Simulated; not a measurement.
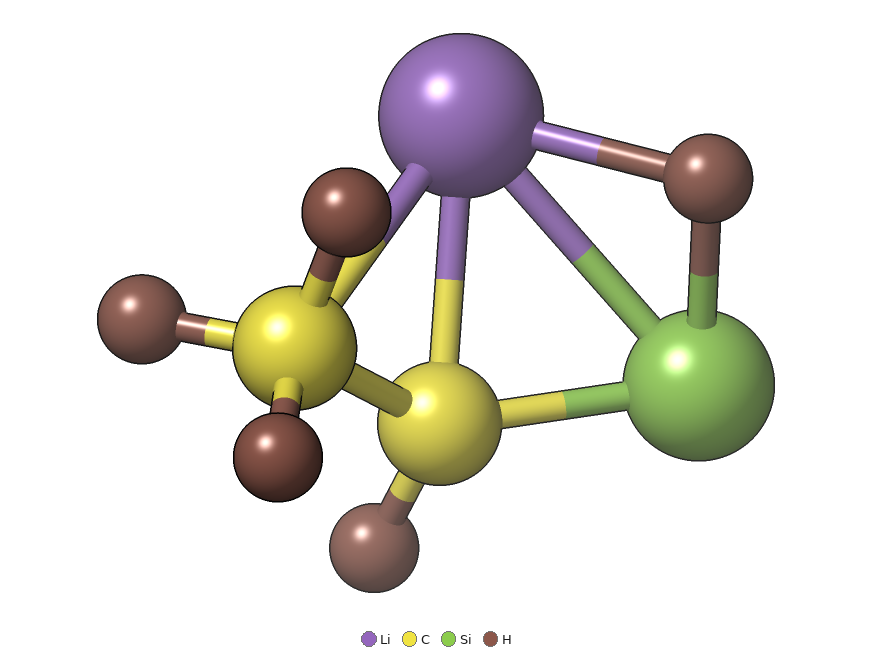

Ball-and-stick drawing of a structure. Every bond is drawn as one stick, whatever its order.

**Give the formula.**

C2H5LiSi, 9 atoms: 2 carbon, 5 hydrogen, 1 lithium and 1 silicon.

**How many atoms are distinct by symmetry?**

9: 1 Li, 1 C, 1 C, 1 Si, 1 H, 1 H, 1 H, 1 H, 1 H.

**Count the bonded pairs by element.**

4 C–H, 2 C–Li, 1 Li–H, 1 C–C, 1 Si–H, 1 Li–Si, 1 C–Si. Sticks follow a distance rule.

**What is the point group of this geometry?**

C1.

More results for the same structure follow; atom numbers are the same in all pictures, views and colours differ. The geometry was computed by an optimisation with PBE0-D4/def2-TZVP. No frequency run is at hand to confirm it as a minimum.

## Shape

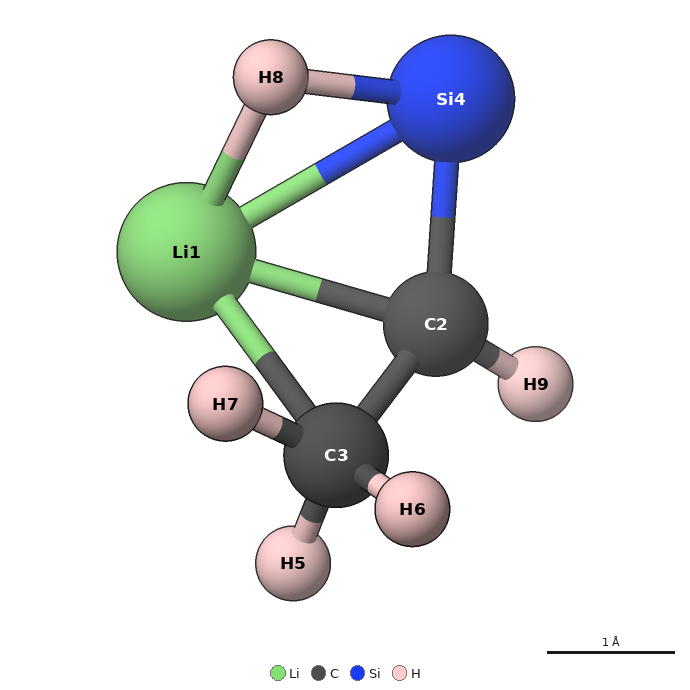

The atoms are numbered. No frequency run is at hand to confirm it as a minimum.

Estimate the angles Li1–C2–H9, Li1–C3–C2, Li1–C3–H7, Li1–Si4–H8, Li1–H8–Si4, C2–Li1–C3, C2–C3–H6, C2–C3–H7, C3–Li1–H8, C3–C2–Si4, C3–C2–H9, Si4–Li1–H8.

```tsv
angle	degrees
Li1–C2–H9	141.3
Li1–C3–C2	64.4
Li1–C3–H7	60.6
Li1–Si4–H8	47.2
Li1–H8–Si4	90.7
C2–Li1–C3	41.8
C2–C3–H6	111.1
C2–C3–H7	114.4
C3–Li1–H8	99.3
C3–C2–Si4	135.3
C3–C2–H9	110.7
Si4–Li1–H8	42.1
```

## Charges

The questions are on Mulliken charges. No frequency run is at hand to confirm it as a minimum. Level of theory: RKS PBE0-D4/def2-TZVP.

Give the Mulliken charges atom by atom.

```json
{"atom": "Li1", "value (e)": "0.66"}
{"atom": "C2", "value (e)": "−0.50"}
{"atom": "C3", "value (e)": "−0.38"}
{"atom": "Si4", "value (e)": "−0.14"}
{"atom": "H5", "value (e)": "0.15"}
{"atom": "H6", "value (e)": "0.16"}
{"atom": "H7", "value (e)": "0.09"}
{"atom": "H8", "value (e)": "−0.16"}
{"atom": "H9", "value (e)": "0.12"}
```

## Electronic properties

No frequency run is at hand to confirm it as a minimum. Method: RKS PBE0-D4/def2-TZVPP.

Computed properties:

- HOMO energy (Kohn–Sham orbital): −5.51 eV
- LUMO energy (Kohn–Sham orbital): −1.09 eV
- HOMO–LUMO gap: 4.42 eV
- dispersion correction: −13.5 kJ/mol

## Dipole moment

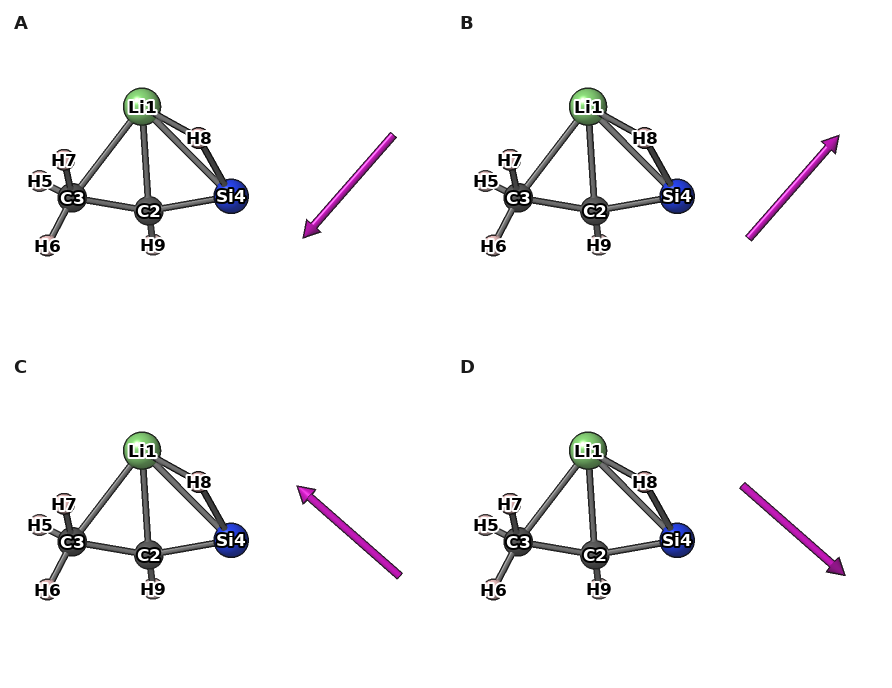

The same molecule four times, each with an arrow. No frequency run is at hand to confirm it as a minimum. Method: RKS PBE0-D4/def2-TZVP.

**Which arrow points along the dipole moment, from the negative to the positive end?**

C. The dipole moment is 5.60 D; it points from the side of Si4 to the side of H5 (the outermost atoms at the two ends).

Mulliken values depend strongly on the basis set and can even reverse the polarity of a bond.

Wall time of the runs with 9 atoms in the input: PBE0-D4/def2-TZVPP, 3.4 s; PBE0-D4/def2-TZVP, 30 s. They ran on 2 threads of Arm Neoverse V1. Launch command: `dft run in.yaml --threads 2 --pin off --events-out ev --progress --plain --max-ram 4352MiB`. The times give a sense of scale, and aren't a controlled comparison. The hosts were shared with other jobs. The program was a development build.
